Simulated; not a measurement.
## Run report: SiH2Cl2, geometry relaxation

- system: SiH2Cl2
- method: RKS PBE/def2-SVP

The input holds or restrains some coordinates. It belongs to a series of runs on one base structure; here: pulled along the bonds that form and break, towards end B. Figures and captions count atoms from 1; the log counts them from 0 in places.

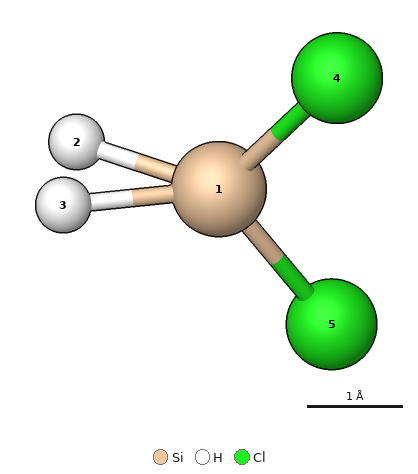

The input geometry (ball-and-stick view, seen at a tilt; atoms are numbered from 1 in the order of the input). Bond lengths as drawn: Cl–Si 2.13 Å and H–Si 1.66 Å.

**Input file**
```yaml
crystal:
  periodic: [false, false, false]
  atoms:
    - { symbol: Si, position_ang: [0.0, 0.0, 0.0] }
    - { symbol: H, position_ang: [0.9994, 0.0, 1.3254] }
    - { symbol: H, position_ang: [1.5827, 0.0, 0.5009] }
    - { symbol: Cl, position_ang: [-1.0032, 1.7381, -0.7093] }
    - { symbol: Cl, position_ang: [-1.0032, -1.7381, -0.7093] }
basis:
  gaussian: { orbitals: def2-SVP }
hamiltonian:
  xc: pbe
relax:
  f_tol: 0.15
  max_steps: 25
  restrain:
    - { distance: [1, 2], at: 0.66, k: 30.0 }
    - { distance: [0, 1], at: 2.66, k: 30.0 }
    - { distance: [0, 2], at: 2.66, k: 30.0 }
```

Run on 1 thread of Arm Neoverse V1, 24 GiB of memory available, shared host.

Command:
```bash
dft run input.yaml --threads 1 --pin off --max-ram 2048MiB --backend cpu --events-out ev --progress --plain --runs-dir out
```

**Output**
```
The last accepted step is kept in [file] (removed where the run ends without a failure and the disk answers)
Engine: dft, aarch64-unknown-linux-gnu
Functional definition: PBE
  parameter kappa = 0.804
  parameter beta = 0.06672455060314922
  exchange = pbe_x(kappa = kappa, mu = beta*pi^2/3)
  correlation = pbe_c(beta = beta)
702 factors; their error is unknown
mean field evaluation 1: about -32928.2384 eV, gradient 1.3e1 eV
mean field evaluation 2: about -32927.5375 eV, gradient 1.7e1 eV
mean field evaluation 4: about -32928.8854 eV, gradient 4.0e-1 eV
mean field evaluation 8: about -32928.8868 eV, gradient 3.7e-2 eV
mean field evaluation 16: about -32928.8319 eV, gradient 2.9e-5 eV
mean field evaluation 32: about -32926.3615 eV, gradient 1.1e0 eV
mean field -32928.83187211 eV, -1210.1122513360 hartree, gradient 2.9e-5 eV, S^2 0.000000; 1 other end points of the search recorded, 0 dependent functions left out
the calculation of the forces begins
reference -32928.83189939 eV, -1210.1122523388 hartree; 25, 25 occupied and 39, 39 virtual orbitals, 702 factors
relax step   1: F+E_penalty+E_count = -32928.83187211 eV  Δ(F+E_penalty+E_count) = +0.000e0 eV  max|allowed force component| = 3.746e0 eV/Å  E_restraint = 31.83604869 eV  max|allowed force component, restraints' pulls added| = 4.526e1 eV/Å  Δτ_max = 0.0000 Å  (101 SCF iters, accepted)
  distance H 1 - H 2 = 1.0100 Å
  distance Si 0 - H 1 = 1.6600 Å
  distance Si 0 - H 2 = 1.6601 Å
these checks for a lower state are left out or cut short: starts, cluster_reference, orbital_swaps, neighbouring_geometries, increment
702 factors; their error is unknown
mean field -32927.68985468 eV, -1210.0702829698 hartree, gradient 1.2e-5 eV, S^2 0.000000; 0 other end points of the search recorded, 0 dependent functions left out
[... from here on the field's lines of each further geometry are left out, up to the last ...]
relax step   2: F+E_penalty+E_count = -32927.68985468 eV  Δ(F+E_penalty+E_count) = +1.142e0 eV  max|allowed force component| = 3.732e0 eV/Å  E_restraint = 17.18344491 eV  max|allowed force component, restraints' pulls added| = 3.028e1 eV/Å  Δτ_max = 0.1951 Å  (38 SCF iters, accepted)
relax step   3: F+E_penalty+E_count = -32926.32439200 eV  Δ(F+E_penalty+E_count) = +1.365e0 eV  max|allowed force component| = 3.865e0 eV/Å  E_restraint = 6.57923470 eV  max|allowed force component, restraints' pulls added| = 1.696e1 eV/Å  Δτ_max = 0.1969 Å  (58 SCF iters, accepted)
relax step   4: F+E_penalty+E_count = -32929.56331808 eV  Δ(F+E_penalty+E_count) = -3.239e0 eV  max|allowed force component| = 3.644e0 eV/Å  E_restraint = 0.64770897 eV  max|allowed force component, restraints' pulls added| = 4.608e0 eV/Å  Δτ_max = 0.1949 Å  (46 SCF iters, accepted)
relax step   5: F+E_penalty+E_count = -32930.49015353 eV  Δ(F+E_penalty+E_count) = -9.268e-1 eV  max|allowed force component| = 3.664e0 eV/Å  E_restraint = 0.04422240 eV  max|allowed force component, restraints' pulls added| = 3.463e0 eV/Å  Δτ_max = 0.1947 Å  (35 SCF iters, accepted)
relax step   6: F+E_penalty+E_count = -32930.96577383 eV  Δ(F+E_penalty+E_count) = -4.756e-1 eV  max|allowed force component| = 2.048e0 eV/Å  E_restraint = 0.03616934 eV  max|allowed force component, restraints' pulls added| = 8.815e-1 eV/Å  Δτ_max = 0.1844 Å  (33 SCF iters, accepted)
relax step   7: F+E_penalty+E_count = -32931.06492506 eV  Δ(F+E_penalty+E_count) = -9.915e-2 eV  max|allowed force component| = 1.766e0 eV/Å  E_restraint = 0.04833385 eV  max|allowed force component, restraints' pulls added| = 8.090e-1 eV/Å  Δτ_max = 0.0622 Å  (26 SCF iters, accepted)
relax step   8: F+E_penalty+E_count = -32931.26189119 eV  Δ(F+E_penalty+E_count) = -1.970e-1 eV  max|allowed force component| = 9.308e-1 eV/Å  E_restraint = 0.11140951 eV  max|allowed force component, restraints' pulls added| = 1.479e0 eV/Å  Δτ_max = 0.1949 Å  (31 SCF iters, accepted)
relax step   9: F+E_penalty+E_count = -32931.25890341 eV  Δ(F+E_penalty+E_count) = +2.988e-3 eV  max|allowed force component| = 1.355e0 eV/Å  E_restraint = 0.07749466 eV  max|allowed force component, restraints' pulls added| = 6.031e-1 eV/Å  Δτ_max = 0.1114 Å  (26 SCF iters, accepted)
relax step  10: F+E_penalty+E_count = -32931.26286519 eV  Δ(F+E_penalty+E_count) = -3.962e-3 eV  max|allowed force component| = 1.713e0 eV/Å  E_restraint = 0.06359579 eV  max|allowed force component, restraints' pulls added| = 4.805e-1 eV/Å  Δτ_max = 0.1969 Å  (32 SCF iters, accepted)
relax step  11: F+E_penalty+E_count = -32931.32538695 eV  Δ(F+E_penalty+E_count) = -6.252e-2 eV  max|allowed force component| = 1.594e0 eV/Å  E_restraint = 0.05673177 eV  max|allowed force component, restraints' pulls added| = 3.298e-1 eV/Å  Δτ_max = 0.1564 Å  (31 SCF iters, accepted)
relax step  12: F+E_penalty+E_count = -32931.34765790 eV  Δ(F+E_penalty+E_count) = -2.227e-2 eV  max|allowed force component| = 1.542e0 eV/Å  E_restraint = 0.05591702 eV  max|allowed force component, restraints' pulls added| = 2.622e-1 eV/Å  Δτ_max = 0.0506 Å  (25 SCF iters, accepted)
relax step  13: F+E_penalty+E_count = -32931.43083989 eV  Δ(F+E_penalty+E_count) = -8.318e-2 eV  max|allowed force component| = 1.225e0 eV/Å  E_restraint = 0.08856895 eV  max|allowed force component, restraints' pulls added| = 8.539e-1 eV/Å  Δτ_max = 0.1953 Å  (32 SCF iters, accepted)
relax step  14: F+E_penalty+E_count = -32931.45681495 eV  Δ(F+E_penalty+E_count) = -2.598e-2 eV  max|allowed force component| = 1.346e0 eV/Å  E_restraint = 0.06885028 eV  max|allowed force component, restraints' pulls added| = 5.235e-1 eV/Å  Δτ_max = 0.1935 Å  (32 SCF iters, accepted)
relax step  15: F+E_penalty+E_count = -32931.40780212 eV  Δ(F+E_penalty+E_count) = +4.901e-2 eV  max|allowed force component| = 1.655e0 eV/Å  E_restraint = 0.05948498 eV  max|allowed force component, restraints' pulls added| = 1.157e0 eV/Å  Δτ_max = 0.1912 Å  (30 SCF iters, rejected (line search))
the calculation of the forces begins
reference -32931.48868786 eV, -1210.2098875140 hartree; 25, 25 occupied and 39, 39 virtual orbitals, 702 factors
relax step  16: F+E_penalty+E_count = -32931.48866056 eV  Δ(F+E_penalty+E_count) = -3.185e-2 eV  max|allowed force component| = 1.587e0 eV/Å  E_restraint = 0.05858355 eV  max|allowed force component, restraints' pulls added| = 1.141e-1 eV/Å  Δτ_max = 0.0956 Å  (26 SCF iters, accepted)
  distance H 1 - H 2 = 0.7223 Å
  distance Si 0 - H 1 = 2.6642 Å
  distance Si 0 - H 2 = 2.6620 Å
```

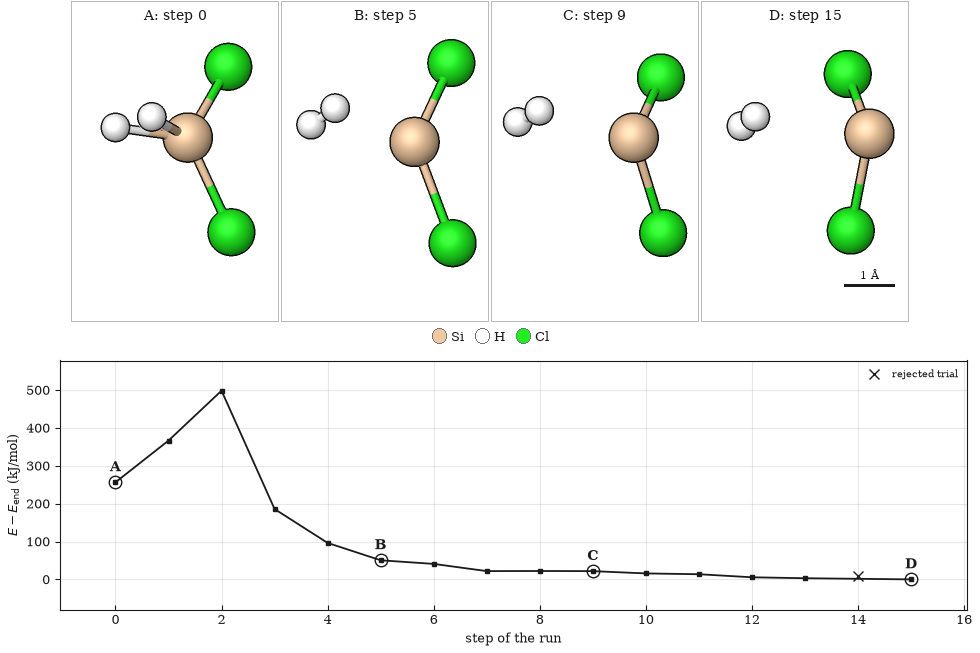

Frames of the restrained relaxation (ball-and-stick view, seen at a tilt) above the curves, on which the letters mark them (the first geometry is step 0 here and step 1 in the log).

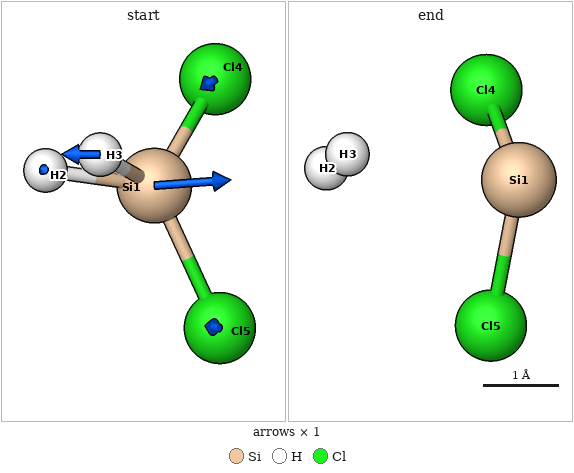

Before (left) and after (right) the restrained relaxation, at one scale (ball-and-stick view, seen at a tilt). The blue arrows give the displacements, at true length. The atom that moves furthest after the best rigid fit is Si1 (1.06 Å). By element the largest moves are Si 1.06 Å, H 0.54 Å, Cl 0.30 Å. Among the contacts that change: Si1–H2 1.660 → 2.664 Å, H2–H3 1.010 → 0.722 Å, Si1–Cl4 2.128 → 2.124 Å. New bonds form: H2–H3 (1.01 → 0.72 Å). Bonds break: Si1–H2 (1.66 → 2.66 Å), Si1–H3 (1.66 → 2.66 Å). Among the angles that change: Cl4–Si1–Cl5 109.5° → 101.5°. After 15 geometry steps the energy has fallen by 256.3 kJ/mol. The largest force component goes from 3.7 to 1.6 eV/Å. The line search rejected the trial step at point 14 (counted from 0) and went back. (Atoms are counted from 1 in the order of the input.)

```
702 factors; their error is unknown
mean field -32931.48866056 eV, -1210.2098865109 hartree, gradient 1.0e-5 eV, S^2 0.000000; 1 other end points of the search recorded, 0 dependent functions left out
the calculation of the forces begins
reference -32931.48868786 eV, -1210.2098875140 hartree; 25, 25 occupied and 39, 39 virtual orbitals, 702 factors
Total energy: -32931.48868786 eV, -1210.2098875140 hartree
Atom 0 at     0.046107     0.001798    -1.057793 Å, force    -0.201588     0.001816    -0.148030 eV/Å
Atom 1 at     1.114354     0.004131     1.382835 Å, force    -1.525600     0.018230     1.086931 eV/Å
Atom 2 at     1.729508    -0.002692     1.004296 Å, force     1.587164    -0.017726    -0.920718 eV/Å
Atom 3 at    -1.160121     1.643634    -0.456823 Å, force     0.071260    -0.087482    -0.009355 eV/Å
Atom 4 at    -1.154148    -1.646872    -0.464815 Å, force     0.068764     0.085162    -0.008828 eV/Å
Dipole moment:     0.260360     0.000164     0.012643 e Å
```

**Trajectory as extended XYZ (Å, eV, eV/Å), 16 frames, from step=1 to step=16**
```
5
Properties=species:S:1:pos:R:3:forces:R:3 step=1 energy=-32928.83187
Si    0.0000    0.0000    0.0000    1.4015   0.0000   0.9904
H     0.9994    0.0000    1.3254   -3.4107   0.0000   1.5930
H     1.5827    0.0000    0.5009    0.3647   0.0000  -3.7465
Cl   -1.0032    1.7381   -0.7093    0.8223  -0.7804   0.5815
Cl   -1.0032   -1.7381   -0.7093    0.8223   0.7804   0.5815
5
Properties=species:S:1:pos:R:3:forces:R:3 step=2 energy=-32927.68985
Si   -0.1592    0.0000   -0.1126    3.7324   0.0000   2.6364
H     1.0850    0.0000    1.3779   -2.7381   0.0000  -0.0726
H     1.6607    0.0000    0.5641   -0.9826   0.0000  -2.5574
Cl   -1.0054    1.7430   -0.7108   -0.0059   0.5608  -0.0032
Cl   -1.0054   -1.7430   -0.7108   -0.0059  -0.5608  -0.0032
5
Properties=species:S:1:pos:R:3:forces:R:3 step=3 energy=-32926.32439
Si   -0.3199    0.0000   -0.2264    3.8653   0.0000   2.6805
H     1.1968    0.0000    1.4024   -1.3836   0.0000  -0.6554
H     1.7210    0.0000    0.6614   -1.1057   0.0000  -1.0865
Cl   -1.0111    1.7581   -0.7149   -0.6880   2.3385  -0.4693
Cl   -1.0111   -1.7581   -0.7149   -0.6880  -2.3385  -0.4693
5
Properties=species:S:1:pos:R:3:forces:R:3 step=4 energy=-32929.56332
Si   -0.4778    0.0000   -0.3406    3.2818   0.0000   2.2803
H     1.3452    0.0000    1.4091    0.2272   0.0000   0.8289
H     1.7762    0.0000    0.7995    0.8523   0.0000  -0.0613
Cl   -1.0340    1.8370   -0.7301   -2.1806   3.6439  -1.5239
Cl   -1.0340   -1.8370   -0.7301   -2.1806  -3.6439  -1.5239
5
Properties=species:S:1:pos:R:3:forces:R:3 step=5 energy=-32930.49015
Si   -0.4889    0.0000   -0.3507    1.0986   0.0000   0.7529
H     1.4987    0.0000    1.4729   -2.1720   0.0000   3.6644
H     1.8882    0.0000    0.9238    2.7385   0.0000  -3.2607
Cl   -1.1612    1.9546   -0.8192   -0.8326   0.2452  -0.5782
Cl   -1.1612   -1.9546   -0.8192   -0.8326  -0.2452  -0.5782
5
Properties=species:S:1:pos:R:3:forces:R:3 step=6 energy=-32930.96577
Si   -0.3704   -0.0003   -0.2871   -0.5526  -0.0041  -0.4211
H     1.5783   -0.1008    1.5340   -1.0086  -0.6743   2.0482
H     1.9743    0.1013    0.9837    1.6135   0.6741  -1.6057
Cl   -1.2928    1.8862   -0.9254   -0.0318  -0.8772  -0.0055
Cl   -1.3136   -1.8864   -0.8975   -0.0206   0.8815  -0.0158
5
Properties=species:S:1:pos:R:3:forces:R:3 step=7 energy=-32931.06492
Si   -0.3471   -0.0002   -0.2788   -0.6932  -0.0042  -0.5232
H     1.5972   -0.1101    1.5494   -0.8005  -0.6190   1.7657
H     1.9957    0.1105    0.9987    1.4167   0.6186  -1.3103
Cl   -1.3268    1.8368   -0.9420    0.0338  -0.8044   0.0374
Cl   -1.3434   -1.8370   -0.9195    0.0432   0.8090   0.0304
5
Properties=species:S:1:pos:R:3:forces:R:3 step=8 energy=-32931.26189
Si   -0.2992    0.0004   -0.2689   -0.3842   0.0120  -0.3541
H     1.6198   -0.0202    1.6048   -0.1616  -0.0463   0.9307
H     2.0577    0.0201    1.0088    0.8207   0.0458  -0.4288
Cl   -1.4144    1.6629   -0.9508   -0.1342   0.0417  -0.0712
Cl   -1.3882   -1.6632   -0.9863   -0.1408  -0.0532  -0.0767
5
Properties=species:S:1:pos:R:3:forces:R:3 step=9 energy=-32931.25890
Si   -0.2241    0.0025   -0.3512   -0.5385   0.0138  -0.5871
H     1.6038   -0.0205    1.6050   -0.5592  -0.0785   1.3547
H     2.0617    0.0201    1.0408    1.1527   0.0766  -0.8187
Cl   -1.4498    1.6367   -0.9202   -0.0242   0.0451   0.0280
Cl   -1.4158   -1.6387   -0.9667   -0.0307  -0.0569   0.0230
5
Properties=species:S:1:pos:R:3:forces:R:3 step=10 energy=-32931.26286
Si   -0.1084    0.0058   -0.5105   -1.1035   0.0251  -0.8269
H     1.5578   -0.0383    1.5965   -1.1325  -0.2123   1.7134
H     2.0488    0.0370    1.0813    1.5436   0.2074  -1.2075
Cl   -1.4802    1.6313   -0.8537    0.3577  -0.2560   0.1584
Cl   -1.4423   -1.6358   -0.9059    0.3347   0.2358   0.1626
5
Properties=species:S:1:pos:R:3:forces:R:3 step=11 energy=-32931.32539
Si   -0.0448   -0.0060   -0.6529   -0.6554   0.0014  -0.6766
H     1.4672   -0.0432    1.5578   -1.2661  -0.2825   1.5942
H     1.9910    0.0597    1.0792    1.5490   0.2816  -1.1254
Cl   -1.4206    1.6212   -0.7575    0.1856  -0.0726   0.1014
Cl   -1.4171   -1.6316   -0.8189    0.1869   0.0722   0.1064
5
Properties=species:S:1:pos:R:3:forces:R:3 step=12 energy=-32931.34766
Si   -0.0269   -0.0034   -0.7001   -0.5740   0.0035  -0.6362
H     1.4327   -0.0372    1.5433   -1.2899  -0.2335   1.5425
H     1.9676    0.0491    1.0719    1.5278   0.2311  -1.0989
Cl   -1.4006    1.6269   -0.7316    0.1675  -0.0820   0.0939
Cl   -1.3972   -1.6354   -0.7759    0.1686   0.0809   0.0987
5
Properties=species:S:1:pos:R:3:forces:R:3 step=13 energy=-32931.43084
Si    0.0442   -0.0005   -0.8820   -0.8233  -0.0425  -0.3124
H     1.3057   -0.0080    1.4902   -1.1377  -0.0448   1.0901
H     1.8926    0.0135    1.0577    1.2253   0.0436  -0.8006
Cl   -1.3314    1.6238   -0.6268    0.3491  -0.1894   0.0139
Cl   -1.3355   -1.6288   -0.6314    0.3866   0.2331   0.0091
5
Properties=species:S:1:pos:R:3:forces:R:3 step=14 energy=-32931.45681
Si    0.0278    0.0007   -0.9893   -0.4918  -0.0503  -0.1488
H     1.1721    0.0079    1.4159   -1.2937   0.0314   1.0361
H     1.7790   -0.0060    1.0148    1.3462  -0.0300  -0.8329
Cl   -1.2007    1.7027   -0.5201    0.2025  -0.4746  -0.0188
Cl   -1.2025   -1.7053   -0.5135    0.2368   0.5235  -0.0356
5
Properties=species:S:1:pos:R:3:forces:R:3 step=15 energy=-32931.40780 accepted=F
Si    0.1224   -0.0031   -1.1552   -1.2180  -0.0062   0.6156
H     1.0494    0.0121    1.3415   -1.5609   0.0460   0.9328
H     1.6856   -0.0054    0.9988    1.6547  -0.0457  -0.8108
Cl   -1.1377    1.5807   -0.3870    0.5585  -0.1666  -0.3671
Cl   -1.1441   -1.5844   -0.3904    0.5657   0.1724  -0.3704
5
Properties=species:S:1:pos:R:3:forces:R:3 step=16 energy=-32931.48866
Si    0.0461    0.0018   -1.0578   -0.2016   0.0018  -0.1480
H     1.1144    0.0041    1.3828   -1.5256   0.0182   1.0869
H     1.7295   -0.0027    1.0043    1.5872  -0.0177  -0.9207
Cl   -1.1601    1.6436   -0.4568    0.0713  -0.0875  -0.0094
Cl   -1.1541   -1.6469   -0.4648    0.0688   0.0852  -0.0088
```

**Results in brief**

| quantity | value |
| --- | --- |
| outcome | converged under the restraints of the input |
| total energy | −32931.4887 eV |
| mean-field energy | −32931.4887 eV |
| largest force (length of the vector) at the end, held atoms and coordinates included | 1.873 eV/Å |
| wall time | 26 s |
| peak memory | 0.11 GiB |
